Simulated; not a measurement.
# How settings change the result for Al(111)/Mo(100) interface (82 atoms), part 2 of 3

One fixed geometry of Al(111)/Mo(100) interface (82 atoms) is solved on a ladder of settings. A setting counts as converged where the r.m.s. difference of forces stays under 1 % of the r.m.s. force.

Kohn-Sham DFT, PBE, PAW (set soft_2), plane waves.

The cell: 40 Al and 42 Mo. The host structure and its lattice constant were typed by rule, without a check against the phase diagram.

So far. Step 3 (Functional r2SCAN (500 eV)): Forces differ from the reference by 45 meV/Å r.m.s., 15 % of their size; the pressure by -2.4 GPa. It took 9.8 min and 14 cycles; the reference's time can't be set against it, since the two runs asked for unlike analyses. Step 4 (R2SCAN+rVV10 (500 eV)): Forces differ from the reference by 50 meV/Å r.m.s., 17 % of their size; the pressure by -3.4 GPa. It took 13 min and 14 cycles; the reference's time can't be set against it, since the two runs asked for unlike analyses.

**5. Accuracy high**

The program's preset is set to high. The cutoff stays at 420 eV, so this doesn't test the plane-wave basis.

This step: Kohn-Sham DFT, PBE, PAW (set soft_2), plane waves.

input.yaml reads:

```yaml
crystal:
  lattice:
    - [13.0495, 0.0, 0.0]
    - [-3.78322, 10.7549, 0.0]
    - [0.0, 0.0, 9.73076]
  atoms:
    [... the 82 atom lines of step 2 ...]
kpoints:
  mp_grid: { grid: [2, 2, 2] }
hamiltonian:
  xc: pbe
scf:
  occupations: { method: fermi_dirac, width: 0.1 }
output:
  forces: true
  stress: true
  populations: true
  dos:
    method: { smearing: { sigma: 0.15 } }
    de: 0.1
    projected:
      site_lists:
        Al: [0, 1, 2, 3, 4, 5, 6, 7, 8, 9, 10, 11, 12, 13, 14, 15, 16, 17, 18, 19, 20, 21, 22, 23, 24, 25, 26, 27, 28, 29, 30, 31, 32, 33, 34, 35, 36, 37, 38, 39]
        Mo: [40, 41, 42, 43, 44, 45, 46, 47, 48, 49, 50, 51, 52, 53, 54, 55, 56, 57, 58, 59, 60, 61, 62, 63, 64, 65, 66, 67, 68, 69, 70, 71, 72, 73, 74, 75, 76, 77, 78, 79, 80, 81]
  eigenvalues: true
accuracy: high
```

The run is started by

```
$ dft run input.yaml --threads 4 --pin off --max-ram 8192MiB --backend cpu --events-out ev --progress --plain --runs-dir out
```

Numbers of over 12 decimals in the logs are rounded to 6 here.

What it wrote:

```text
[...]
Crystal: 82 atoms, lattice volume = 1365.674 Å³
Basis set: ecut = 420 eV, 26697 PW (Γ), exchange–correlation on 200×180×150 points (8 copies of the dense FFT grid, shifted against one another)
Bands: 436, of which v1, the nominal top of the filled ones, is band 354 counted from 1 (353 counted from 0)
Symmetry: 2 space group operations
[...]
k-points: 8
[...]
SCF iter   1: F=—  HF=-229646.792322 eV  |F-HF|=—  |Δ(HF+E_count)|=         —  Δρ=7.57e-3  dr2=3.14e0  ethr=1.77e-3  ⟨swp⟩=6.4  Hψ=13603  notcnv=0
[...]
SCF iter  10: F=—  HF=-229646.528682 eV  |F-HF|=—  |Δ(HF+E_count)|=   6.64e-9  Δρ=2.56e-7  dr2=2.33e-9  ethr=2.36e-12  ⟨swp⟩=3.0  Hψ=5253  notcnv=0
SCF iter  11: F=-229646.528682 eV  HF=-229646.528682 eV  |F-HF|=2.62e-10  |Δ(HF+E_count)|=  5.82e-10  Δρ=8.21e-8  dr2=4.07e-10  ethr=1.00e-12  ⟨swp⟩=4.0  Hψ=9331  notcnv=0
SCF 1 converged in 11 iterations: F = -229646.528682 eV  dr2 = 4.07e-10
[...]
SCF converged after 11 iterations
Free energy (F): -229646.528682 eV
[...]
Internal energy: -229644.808474 eV  (E = F + TS)
E sigma→0 (E₀):  -229645.668578 eV
Entropy (-TS):   -1.720207 eV (-20.978 meV/atom)
Fermi energy:    13.584902 eV
[...]
Σ components = -229646.528682   (vs F -229646.528682, Δ=0.00e0)
--- Forces (eV/Å), atoms counted from 1 ---
  atom   1  Al     0.02828371     0.08632078     0.40959461
  atom   2  Al    -0.70174406    -0.37011031     0.80859108
  atom   3  Al    -0.15119399    -0.41958720    -0.04018944
  atom   4  Al    -0.05858684    -0.00826730     0.14988286
[...]
atom  82  Mo    -0.07449822     0.01242770    -0.11980296
  max |Σ_I F_I| component: 4.67e-7 eV/Å
--- Stress (GPa, compression-positive) ---
        0.353975       1.008140       0.000000
        1.008140       0.822004       0.000000
        0.000000       0.000000      -3.155218
  P = ⅓ Tr σ = -0.6597 GPa (-6.597 kbar)
--- Band table (eV; the first three rows and the last of 8) ---
[...]
--- Löwdin populations: 82 sites ---
  site symbol       q [e]
     0     Al      2.9619
     1     Al      3.0545
     2     Al      2.9823
[...]
81     Mo     13.9691
  spilling = 0.005914 (of n_electrons = 708.000000)
```

The job ended after 5.5 min (4 threads of Arm Neoverse V2, shared host; peak memory 6.4 GiB).

Forces differ from the reference by 0.004 meV/Å r.m.s., 0.0012 % of their size, well within a tolerance of 1 %.

**6. Cutoff 300 eV**

The basis is cut, and this run measures the price in accuracy. It goes from 420 to 300 eV.

Edit input.yaml of step 5 so:

```diff
@@ -18,3 +18,3 @@
   dos:
-    method: { smearing: { sigma: 0.15 } }
+    method: { smearing: { sigma: 0.08 } }
     de: 0.1
@@ -25,2 +25,3 @@
   eigenvalues: true
-accuracy: high
+basis:
+  ecutwfc: "300 eV"
```

What it wrote:

```text
[...]
Warning: basis.ecutwfc = 300 eV is below the records' recommended 420 eV, and the density's cutoff is lower with it unless basis.ecutrho_ratio is high enough to keep the records' density cutoff: compare with a run at a higher cutoff
[...]
Crystal: 82 atoms, lattice volume = 1365.674 Å³
Basis set: ecut = 300 eV, 16067 PW (Γ), exchange–correlation on 150×144×120 points (8 copies of the dense FFT grid, shifted against one another)
Bands: 436, of which v1, the nominal top of the filled ones, is band 354 counted from 1 (353 counted from 0)
Symmetry: 2 space group operations
[...]
k-points: 8
[...]
SCF iter   1: F=—  HF=-229643.331337 eV  |F-HF|=—  |Δ(HF+E_count)|=         —  Δρ=8.10e-3  dr2=3.10e0  ethr=1.77e-3  ⟨swp⟩=6.2  Hψ=13465  notcnv=0
[...]
SCF iter   9: F=-229643.077031 eV  HF=-229643.077031 eV  |F-HF|=1.28e-9  |Δ(HF+E_count)|=   8.33e-8  Δρ=9.48e-7  dr2=2.15e-8  ethr=1.41e-11  ⟨swp⟩=9.0  Hψ=11660  notcnv=0
SCF 1 converged in 9 iterations: F = -229643.077031 eV  dr2 = 2.15e-8
[...]
SCF converged after 9 iterations
Free energy (F): -229643.077031 eV
[...]
Internal energy: -229641.355165 eV  (E = F + TS)
E sigma→0 (E₀):  -229642.216098 eV
Entropy (-TS):   -1.721866 eV (-20.998 meV/atom)
Fermi energy:    13.591575 eV
[...]
--- Forces (eV/Å), atoms counted from 1 ---
  atom   1  Al     0.02632619     0.09254714     0.43553324
  atom   2  Al    -0.69352169    -0.36158461     0.81441804
  atom   3  Al    -0.14605381    -0.39806494    -0.02698532
  atom   4  Al    -0.07094429    -0.01852810     0.14372815
  atom   5  Al    -0.59484533    -0.27754091    -0.63021461
  atom   6  Al    -0.12173631     0.13049693     0.02448266
  atom   7  Al    -0.07773952     0.12840310    -0.20067175
  atom   8  Al     0.07094429     0.01852810     0.14372815
  atom   9  Al     0.13205953    -0.00722636     0.18670039
  atom  10  Al     0.69352169     0.36158461     0.81441804
  atom  11  Al    -0.49723566    -0.07053349    -0.32899623
  atom  12  Al    -0.22481909     0.52504063     0.37591736
  atom  13  Al     0.49465520     0.11680309    -0.31002042
  atom  14  Al     0.07287633     0.34790805    -0.33246313
[...]
atom  81  Mo    -0.13219017    -0.03177786    -0.01351212
  atom  82  Mo    -0.07534748     0.01698010    -0.14644726
  max |Σ_I F_I| component: 9.17e-6 eV/Å
--- Stress (GPa, compression-positive) ---
        0.488609       1.019885       0.000000
        1.019885       0.945449       0.000000
        0.000000       0.000000      -3.046700
  P = ⅓ Tr σ = -0.5375 GPa (-5.375 kbar)
--- Band table (eV; the first three rows and the last of 8) ---
[...]
--- Löwdin populations: 82 sites ---
  site symbol       q [e]
     0     Al      2.9600
     1     Al      3.0530
     2     Al      2.9805
[...]
81     Mo     13.9711
  spilling = 0.005899 (of n_electrons = 708.000000)
```

It took 3 min on 4 threads; peak memory 6.7 GiB; 12 min of CPU time.

The program notes that the cutoff lies under the one recommended for these potentials.

Forces differ from the reference by 12 meV/Å r.m.s., 4.0 % of their size, over a tolerance of 1 %; the energy by +42 meV/atom and the pressure by +0.12 GPa. The setting is coarser than the default on purpose.

**7. Cutoff 250 eV**

The basis is cut, and this run measures the price in accuracy. It goes from 420 to 250 eV.

Edit input.yaml of step 6 so:

```diff
@@ -18,3 +18,3 @@
   dos:
-    method: { smearing: { sigma: 0.08 } }
+    method: { smearing: { sigma: 0.1 } }
     de: 0.1
@@ -26,2 +26,2 @@
 basis:
-  ecutwfc: "300 eV"
+  ecutwfc: "250 eV"
```

What it wrote:

```text
[...]
Crystal: 82 atoms, lattice volume = 1365.674 Å³
Basis set: ecut = 250 eV, 12259 PW (Γ), exchange–correlation on 144×120×108 points (8 copies of the dense FFT grid, shifted against one another)
Bands: 436, of which v1, the nominal top of the filled ones, is band 354 counted from 1 (353 counted from 0)
Symmetry: 2 space group operations
[...]
k-points: 8
[...]
SCF iter   1: F=—  HF=-229620.738666 eV  |F-HF|=—  |Δ(HF+E_count)|=         —  Δρ=1.59e-2  dr2=4.93e0  ethr=1.77e-3  ⟨swp⟩=6.4  Hψ=13385  notcnv=0
[...]
SCF iter   9: F=-229620.140785 eV  HF=-229620.140785 eV  |F-HF|=1.74e-8  |Δ(HF+E_count)|=   1.73e-8  Δρ=1.96e-6  dr2=8.91e-8  ethr=1.41e-11  ⟨swp⟩=7.4  Hψ=13279  notcnv=0
SCF 1 converged in 9 iterations: F = -229620.140785 eV  dr2 = 8.91e-8
[...]
SCF converged after 9 iterations
Free energy (F): -229620.140785 eV
[...]
Internal energy: -229618.421902 eV  (E = F + TS)
E sigma→0 (E₀):  -229619.281344 eV
Entropy (-TS):   -1.718883 eV (-20.962 meV/atom)
Fermi energy:    13.618903 eV
[...]
--- Forces (eV/Å), atoms counted from 1 ---
  atom   1  Al     0.03885200     0.04859227     0.43258546
  atom   2  Al    -0.75993330    -0.42771443     0.82977955
  atom   3  Al    -0.14350123    -0.44155533    -0.00451905
  atom   4  Al    -0.04796876    -0.01099598     0.15354562
  atom   5  Al    -0.60227085    -0.34259199    -0.63165118
  atom   6  Al    -0.09910638     0.09571775     0.05583996
  atom   7  Al    -0.09203225     0.12422018    -0.19337763
  atom   8  Al     0.04796876     0.01099598     0.15354562
  atom   9  Al     0.10482687    -0.03651530     0.17708101
  atom  10  Al     0.75993330     0.42771443     0.82977955
  atom  11  Al    -0.49910555    -0.07851403    -0.30637621
  atom  12  Al    -0.22777216     0.54766954     0.36370533
  atom  13  Al     0.49570828     0.11591190    -0.23612533
  atom  14  Al     0.07072721     0.34460514    -0.26996919
[...]
atom  81  Mo    -0.13312914    -0.01108043    -0.04484531
  atom  82  Mo    -0.08034992     0.03951408    -0.13176357
  max |Σ_I F_I| component: 1.98e-4 eV/Å
--- Stress (GPa, compression-positive) ---
        1.364798       1.054534       0.000000
        1.054534       1.933130       0.000000
        0.000000       0.000000      -1.870196
  P = ⅓ Tr σ = 0.4759 GPa (4.759 kbar)
--- Band table (eV; the first three rows and the last of 8) ---
[...]
--- Löwdin populations: 82 sites ---
  site symbol       q [e]
     0     Al      2.9521
     1     Al      3.0479
     2     Al      2.9737
[...]
81     Mo     13.9801
  spilling = 0.005828 (of n_electrons = 708.000000)
```

Elapsed: 2.5 min, on 4 threads; peak memory 6 GiB; 9.7 min of CPU time.

Forces differ from the reference by 29 meV/Å r.m.s., 9.8 % of their size, far over a tolerance of 1 %; the energy by +322 meV/atom and the pressure by +1.1 GPa. The setting is coarser than the default on purpose.

**8. Γ point alone**

Γ alone is the cheapest sampling; it is sound only if the cell is large enough.

Edit input.yaml of step 7 so:

```diff
@@ -8,3 +8,3 @@
 kpoints:
-  mp_grid: { grid: [2, 2, 2] }
+  mp_grid: { grid: [1, 1, 1] }
 hamiltonian:
@@ -16,5 +16,5 @@
   stress: true
-  populations: true
+  populations: intrinsic
   dos:
-    method: { smearing: { sigma: 0.1 } }
+    method: { smearing: { sigma: 0.08 } }
     de: 0.1
@@ -25,3 +25 @@
   eigenvalues: true
-basis:
-  ecutwfc: "250 eV"
```

What it wrote:

```text
[...]
Crystal: 82 atoms, lattice volume = 1365.674 Å³
Basis set: ecut = 420 eV, 26697 PW (Γ), exchange–correlation on 180×160×144 points (8 copies of the dense FFT grid, shifted against one another)
Bands: 436, of which v1, the nominal top of the filled ones, is band 354 counted from 1 (353 counted from 0)
Symmetry: 2 space group operations
[...]
k-points: 1
[...]
SCF iter   1: F=—  HF=-229648.050135 eV  |F-HF|=—  |Δ(HF+E_count)|=         —  Δρ=8.01e-3  dr2=2.63e0  ethr=1.77e-3  ⟨swp⟩=6.0  Hψ=1684  notcnv=0
[...]
SCF iter   9: F=-229647.827456 eV  HF=-229647.827456 eV  |F-HF|=3.84e-9  |Δ(HF+E_count)|=   1.20e-7  Δρ=1.15e-6  dr2=3.98e-8  ethr=1.41e-11  ⟨swp⟩=9.0  Hψ=1460  notcnv=0
SCF 1 converged in 9 iterations: F = -229647.827456 eV  dr2 = 3.98e-8
[...]
SCF converged after 9 iterations
Free energy (F): -229647.827456 eV
[...]
Internal energy: -229645.803799 eV  (E = F + TS)
E sigma→0 (E₀):  -229646.815627 eV
Entropy (-TS):   -2.023657 eV (-24.679 meV/atom)
Fermi energy:    13.603396 eV
[...]
--- Forces (eV/Å), atoms counted from 1 ---
  atom   1  Al    -0.00338614     0.14407196     0.38512521
  atom   2  Al    -0.65224456    -0.43508045     0.79582406
  atom   3  Al    -0.12699857    -0.39472164    -0.07077406
  atom   4  Al    -0.15577647    -0.00040001     0.04224647
  atom   5  Al    -0.58400913    -0.27675360    -0.67635594
  atom   6  Al    -0.07210454     0.19074072     0.05213707
  atom   7  Al    -0.09148645     0.15836137    -0.16557924
  atom   8  Al     0.15577647     0.00040001     0.04224647
  atom   9  Al     0.11101518     0.00315928     0.17548510
  atom  10  Al     0.65224456     0.43508045     0.79582406
  atom  11  Al    -0.54316619    -0.26615347    -0.34719003
  atom  12  Al    -0.14131472     0.51327665     0.39681444
  atom  13  Al     0.43669683     0.11376171    -0.28768122
  atom  14  Al     0.17076770     0.22952266    -0.28081143
[...]
atom  81  Mo    -0.24230815     0.11029578     0.04790630
  atom  82  Mo    -0.13112123    -0.22519068    -0.03371058
  max |Σ_I F_I| component: 3.20e-5 eV/Å
--- Stress (GPa, compression-positive) ---
        2.486796       2.131988       0.000000
        2.131988       1.390466       0.000000
        0.000000       0.000000      -7.182841
  P = ⅓ Tr σ = -1.1019 GPa (-11.019 kbar)
--- Band table (eV) ---
[...]
--- intrinsic populations: 82 sites ---
  site symbol       q [e]
     0     Al      2.9729
     1     Al      3.0576
     2     Al      3.0057
[...]
81     Mo     14.0579
  spilling = 0.000000 (of n_electrons = 708.000000)
```

Elapsed: 28 s, on 4 threads; peak memory 2 GiB.

Forces differ from the reference by 120 meV/Å r.m.s., 40 % of their size, far over a tolerance of 1 %; the energy by -16 meV/atom and the pressure by -0.44 GPa. The setting is coarser than the default on purpose.

**9. What each setting buys**

Each row is set against the plane-wave reference (Kohn-Sham DFT, PBE, PAW (set soft_2), plane waves; r.m.s. force component 0.298 eV/Å). Energies are set beside the reference only for runs with its functional, potentials and electron count. The program adds a Pulay correction for the finite basis to its stress, so pressure follows the cutoff otherwise than in a code without one. Times are for 4 threads of Arm Neoverse V2, shared host. The reference's time includes grids, which some other runs skip.

```
                       run  Δ force, r.m.s. (meV/Å)  share of r.m.s. force (%)  Δ energy (meV/atom)  Δ pressure (GPa)  cycles     time  host memory (GiB)
                 reference                        -                          -                    -                 -       9  5.2 min                6.3
functional r2SCAN (500 eV)                     44.6                       15.0                    -             -2.40      14  9.8 min                7.6
     r2SCAN+rVV10 (500 eV)                     50.4                       16.9                    -             -3.37      14   13 min                7.4
             accuracy high                    0.004                     0.0012                    0                 0      11  5.5 min                6.4
             cutoff 300 eV                     11.8                       3.96                 42.1             0.122       9    3 min                6.7
             cutoff 250 eV                     29.3                       9.84                  322              1.14       9  2.5 min                6.0
             Γ point alone                      120                       40.2                -15.8            -0.442       9     28 s                2.0
```

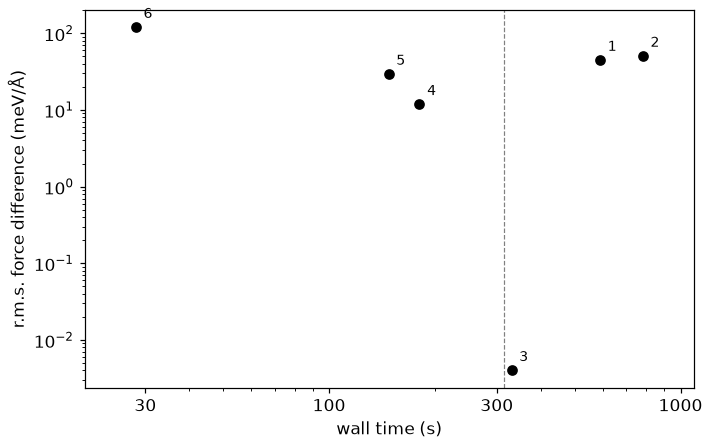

Force difference from the reference against wall time; the dashed line marks the reference's time. Points: 1 functional r2SCAN (500 eV); 2 r2SCAN+rVV10 (500 eV); 3 accuracy high; 4 cutoff 300 eV; 5 cutoff 250 eV; 6 Γ point alone.

**10. The reference in detail**

With the settings judged, the reference run is read for its physics.

Length of the force by element:

```
element  coordination  atoms  mean length of the force (eV/Å)  spread  least   most
     Al           all     40                            0.479   0.259  0.161   1.13
     Mo           all     42                            0.415   0.253  0.138  0.959
```

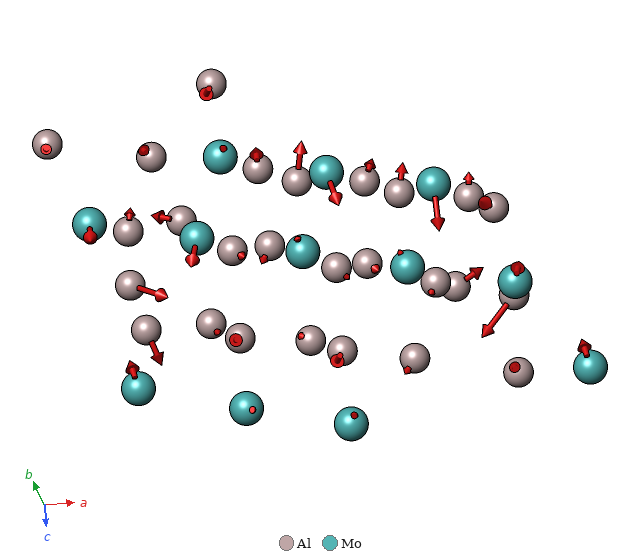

Forces as arrows; the longest in the cell is 1.13 eV/Å. Drawn is a slice 4 Å thick, seen at a slant to the ab plane.

Löwdin charges by element (they lack the spilled electrons, 0.051 e an atom on average):

```
element  coordination  atoms  mean charge (e)  spread    least    most
     Al           all     40          -0.0043  0.0346   -0.104  0.0656
     Mo           all     42            0.104   0.108  -0.0059   0.268
```

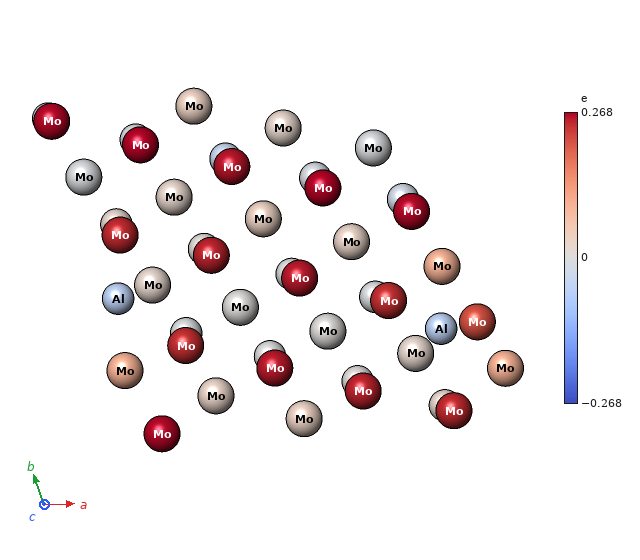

Atoms coloured by Löwdin charge. Drawn is a slice 4 Å thick, seen along the normal of the ab plane.

By region:

```
region  atoms  mean length of the force (eV/Å)
    Al     40                            0.479
    Mo     42                            0.415
```

States in the cell by windows of 1 eV, zero at the Fermi level; the larger projections on atomic orbitals stand beside the total:

```
from (eV)  to (eV)  total  Mo d  Al p  Al s  Mo s
      -14      -11    0.0   0.0   0.0   0.0   0.0
      -11      -10    1.2   0.0   0.3   0.7   0.1
      -10       -9    3.8   0.1   1.4   1.9   0.4
       -9       -8    7.6   0.2   3.3   3.0   0.9
       -8       -7   10.9   0.6   4.4   3.8   1.9
       -7       -6   15.0   1.8   6.2   4.7   2.1
       -6       -5   24.1   6.8   7.8   6.6   2.6
       -5       -4   40.4  21.7   8.5   4.0   5.6
       -4       -3   62.4  41.6  12.5   2.6   4.7
       -3       -2   79.4  60.5  13.3   2.4   1.8
       -2       -1   67.1  47.9  12.9   2.4   2.2
       -1        0   58.2  40.3  11.1   2.5   2.2
        0        1   56.0  40.5   8.7   3.2   1.6
```

The stored curve holds about 370 of the 708 electrons; the rest, give or take the few that broadening carries across the Fermi level, lie in deeper levels below its range.

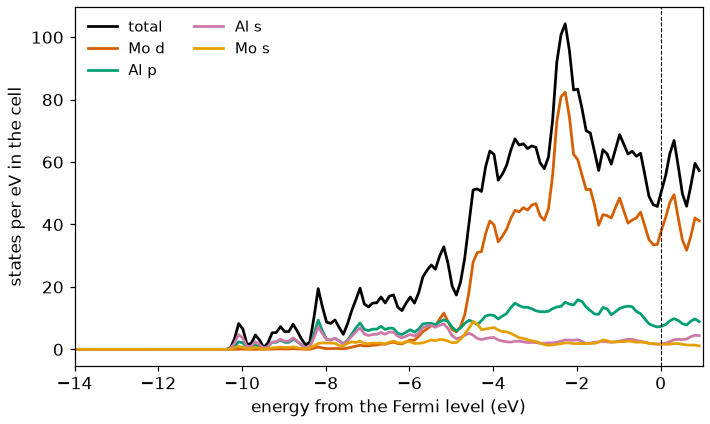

Total and projected density of states, with the broadening of the input.

The levels nearest the highest filled one (over half full), pooled over k-points and spins:

```
level less the highest filled one (eV)  occupation
                               -0.0279        1.15
                               -0.0155        1.08
                               -0.0118        1.07
                               -0.0054        1.03
                               -0.0047        1.03
                                     0        1.01
                                0.0069       0.972
                                0.0084       0.965
                                0.0144       0.935
                                0.0164       0.925
                                0.0205       0.904
                                0.0211       0.902
```

(Part 2 of 3 ends here.)

[Logs are printed without paths, hosts, clocks, repeated set-up lines and the standing remarks that a program may print on its own settings, such as how far it seeks lower states.]

[Hosts, paths, dates, database ids (printed as entryN), source tags and the programs' standing remarks are cut or masked in the printed files.]
